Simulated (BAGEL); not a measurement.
# C3H4ClF (SMILES F[C@@H]1C[C@@H]1Cl): HF/6-31G(d) (density fitting with qzvpp-jkfit, spherical functions)

Aim: the energy change on altering one bond length of C3H4ClF at HF/6-31G* (density fitting with qzvpp-jkfit, spherical functions), from 2 runs. 

The results are computed with BAGEL 1.2.2.

6 further runs of the same task are left out: 6 that didn't finish.

## Step 1: The system as given

The species is C3H4ClF (9 atoms), meant as a singlet with charge 0. As SMILES, `F[C@@H]1C[C@@H]1Cl`. The shape is that of a GFN2-xTB optimisation.

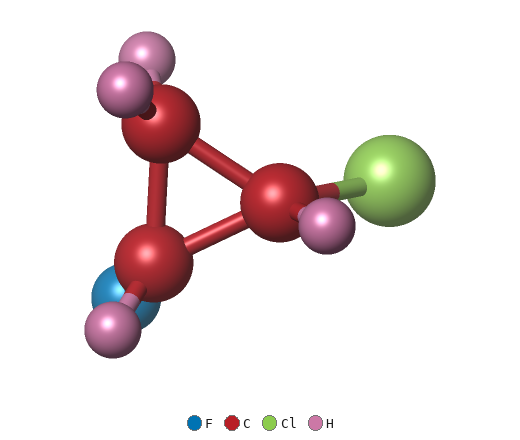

The structure, seen from a chosen angle (fluorine blue, carbon red, chlorine green, hydrogen pink).

## Step 2: The energy at HF/6-31G(d) (density fitting with qzvpp-jkfit, spherical functions)

Input file hf.json:

```json
{ "bagel" : [

{
  "title" : "molecule",
  "basis" : "6-31gs.json",
  "df_basis" : "qzvpp-jkfit",
  "angstrom" : true,
  "geometry" : [
    { "atom" : "F", "xyz" : [    0.843200,    0.672680,   -1.583860 ] },
    { "atom" : "C", "xyz" : [    0.715220,    0.417450,   -0.258400 ] },
    { "atom" : "C", "xyz" : [    0.111740,   -0.888420,    0.152040 ] },
    { "atom" : "C", "xyz" : [   -0.654720,    0.387410,    0.349100 ] },
    { "atom" : "Cl", "xyz" : [   -2.057130,    0.700270,   -0.659550 ] },
    { "atom" : "H", "xyz" : [    1.541720,    0.859190,    0.286870 ] },
    { "atom" : "H", "xyz" : [   -0.218060,   -1.535630,   -0.645680 ] },
    { "atom" : "H", "xyz" : [    0.505600,   -1.401180,    1.015370 ] },
    { "atom" : "H", "xyz" : [   -0.787580,    0.788240,    1.344110 ] }
  ]
},
{ "title" : "hf" },
{ "title" : "print", "file" : "orbitals.molden", "orbitals" : true }

]}
```

The basis set 6-31G* is read from a file made from the Basis Set Exchange's data (not shown).

On the command line:

```
$ BAGEL_NUM_THREADS=1 BAGEL hf.json > hf.out
```

Standard output:

```text
* using 1 threads per process

  ===============================================================
  ===============================================================

  *** Geometry ***

  { "atom" : "F", "xyz" : [      1.593417,      1.271181,     -2.993062 ] },
  { "atom" : "C", "xyz" : [      1.351570,      0.788866,     -0.488305 ] },
  { "atom" : "C", "xyz" : [      0.211158,     -1.678870,      0.287314 ] },
  { "atom" : "C", "xyz" : [     -1.237241,      0.732099,      0.659703 ] },
  { "atom" : "Cl", "xyz" : [     -3.887412,      1.323319,     -1.246369 ] },
  { "atom" : "H", "xyz" : [      2.913429,      1.623634,      0.542106 ] },
  { "atom" : "H", "xyz" : [     -0.412074,     -2.901920,     -1.220158 ] },
  { "atom" : "H", "xyz" : [      0.955446,     -2.647846,      1.918771 ] },
  { "atom" : "H", "xyz" : [     -1.488311,      1.489558,      2.540000 ] },

  Number of auxiliary basis functions:      502

  Since a DF basis is specified, we compute 2- and 3-index integrals:
    o Being stored without compression. Storage requirement is 0.027 GB

  Number of basis functions:       82
  Number of electrons      :       48

    * METHOD: MOLECULE                             0.44

  *** RHF ***

  === Nuclear Repulsion ===
   221.3820940968

      * DIIS with orbital gradients will be used.

  === RHF iteration (6-31gs.json) ===
      0       -674.66382381          0.01527975           0.11
      1       -674.76790058          0.00778966           0.11
      2       -674.79491242          0.00184589           0.11
      3       -674.79692161          0.00041026           0.11
      4       -674.79701185          0.00009374           0.10
      5       -674.79702147          0.00002685           0.11
      6       -674.79702235          0.00000986           0.11
      7       -674.79702245          0.00000298           0.11
      8       -674.79702246          0.00000103           0.11
      9       -674.79702246          0.00000042           0.11
     10       -674.79702246          0.00000018           0.11
     11       -674.79702246          0.00000007           0.11
     12       -674.79702246          0.00000003           0.11
     13       -674.79702246          0.00000001           0.10
     14       -674.79702246          0.00000000           0.10
    * SCF iteration converged.

    * Permanent dipole moment:
           (   -0.553724,     0.368184,    -1.023077) a.u.

    * METHOD: HF                                   1.87

    * METHOD: PRINT                                0.03

  ===============================================================
```

It took 2.5 s on 1 thread of Arm Neoverse N1, shared host; peak memory 0.12 GiB.

## Step 3: The distorted shape, same level

Input file job.json:

```json
{ "bagel" : [

{
  "title" : "molecule",
  "basis" : "6-31gs.json",
  "df_basis" : "qzvpp-jkfit",
  "angstrom" : true,
  "geometry" : [
    { "atom" : "F", "xyz" : [    1.544367,    0.516259,   -1.079563 ] },
    { "atom" : "C", "xyz" : [    1.416387,    0.261029,    0.245897 ] },
    { "atom" : "C", "xyz" : [    0.812907,   -1.044841,    0.656337 ] },
    { "atom" : "C", "xyz" : [    0.046447,    0.230989,    0.853397 ] },
    { "atom" : "Cl", "xyz" : [   -2.057130,    0.700270,   -0.659550 ] },
    { "atom" : "H", "xyz" : [    2.242887,    0.702769,    0.791167 ] },
    { "atom" : "H", "xyz" : [    0.483107,   -1.692051,   -0.141383 ] },
    { "atom" : "H", "xyz" : [    1.206767,   -1.557601,    1.519667 ] },
    { "atom" : "H", "xyz" : [   -0.086413,    0.631819,    1.848407 ] }
  ]
},
{ "title" : "hf" },
{ "title" : "print", "file" : "orbitals.molden", "orbitals" : true }

]}
```

The basis set 6-31G* is read from a file made from the Basis Set Exchange's data (not shown).

On the command line:

```
$ BAGEL_NUM_THREADS=1 BAGEL job.json > job.out
```

Standard output:

```text
* using 1 threads per process

  ===============================================================
  ===============================================================

  *** Geometry ***

  { "atom" : "F", "xyz" : [      2.918431,      0.975588,     -2.040078 ] },
  { "atom" : "C", "xyz" : [      2.676584,      0.493273,      0.464678 ] },
  { "atom" : "C", "xyz" : [      1.536172,     -1.974463,      1.240297 ] },
  { "atom" : "C", "xyz" : [      0.087772,      0.436506,      1.612687 ] },
  { "atom" : "Cl", "xyz" : [     -3.887412,      1.323319,     -1.246369 ] },
  { "atom" : "H", "xyz" : [      4.238442,      1.328041,      1.495089 ] },
  { "atom" : "H", "xyz" : [      0.912940,     -3.197513,     -0.267175 ] },
  { "atom" : "H", "xyz" : [      2.280459,     -2.943439,      2.871754 ] },
  { "atom" : "H", "xyz" : [     -0.163297,      1.193965,      3.492983 ] },

  Number of auxiliary basis functions:      502

  Since a DF basis is specified, we compute 2- and 3-index integrals:
    o Being stored without compression. Storage requirement is 0.027 GB

  Number of basis functions:       82
  Number of electrons      :       48

    * METHOD: MOLECULE                             0.44

  *** RHF ***

  === Nuclear Repulsion ===
   195.9383432859

      * DIIS with orbital gradients will be used.

  === RHF iteration (6-31gs.json) ===
      0       -674.48945343          0.01677266           0.11
      1       -674.61453215          0.01127141           0.11
      2       -674.68077978          0.00228983           0.11
      3       -674.68453954          0.00078877           0.10
      4       -674.68494095          0.00019674           0.10
      5       -674.68500165          0.00009554           0.10
      6       -674.68501390          0.00004468           0.10
      7       -674.68501816          0.00002013           0.11
      8       -674.68501920          0.00000914           0.11
      9       -674.68501934          0.00000379           0.11
     10       -674.68501937          0.00000151           0.11
     11       -674.68501937          0.00000073           0.11
     12       -674.68501937          0.00000039           0.11
     13       -674.68501937          0.00000021           0.11
     14       -674.68501937          0.00000010           0.11
     15       -674.68501937          0.00000005           0.11
     16       -674.68501937          0.00000002           0.10
     17       -674.68501937          0.00000001           0.11
     18       -674.68501937          0.00000001           0.11
    * SCF iteration converged.

    * Permanent dipole moment:
           (   -1.908457,     0.786810,    -1.735704) a.u.

    * METHOD: HF                                   2.28

    * METHOD: PRINT                                0.03

  ===============================================================
```

Run time: 2.9 s. Hardware: 1 thread of Arm Neoverse N1, shared host; peak memory 0.12 GiB.

## Step 4: Outcome

At HF/6-31G* (density fitting with qzvpp-jkfit, spherical functions):

| quantity | value |
| --- | --- |
| first shape: total energy | -674.79702 Eh |
| first shape: dipole moment | 3.10 D |
| first shape: HOMO energy | -11.09 eV |
| first shape: LUMO energy | 5.01 eV |
| first shape: HOMO–LUMO gap | 16.10 eV |
| distorted shape: total energy | -674.68502 Eh |
| distorted shape: dipole moment | 6.86 D |
| distorted shape: HOMO energy | -10.85 eV |
| distorted shape: LUMO energy | -0.51 eV |
| distorted shape: HOMO–LUMO gap | 10.35 eV |
| energy change with the C4–Cl5 bond stretched from 1.756 to 2.633 Å | 3.048 eV |

In words: One bond (distorted shape) is far stretched, which a spin-restricted single reference describes badly; a broken-symmetry solution may lie lower. With the C4–Cl5 bond stretched from 1.756 to 2.633 Å the energy rises by 3.05 eV (294 kJ/mol). The first shape isn't relaxed at this level, so the change isn't measured from a minimum. A restricted reference can't describe the breaking bond well at this length.
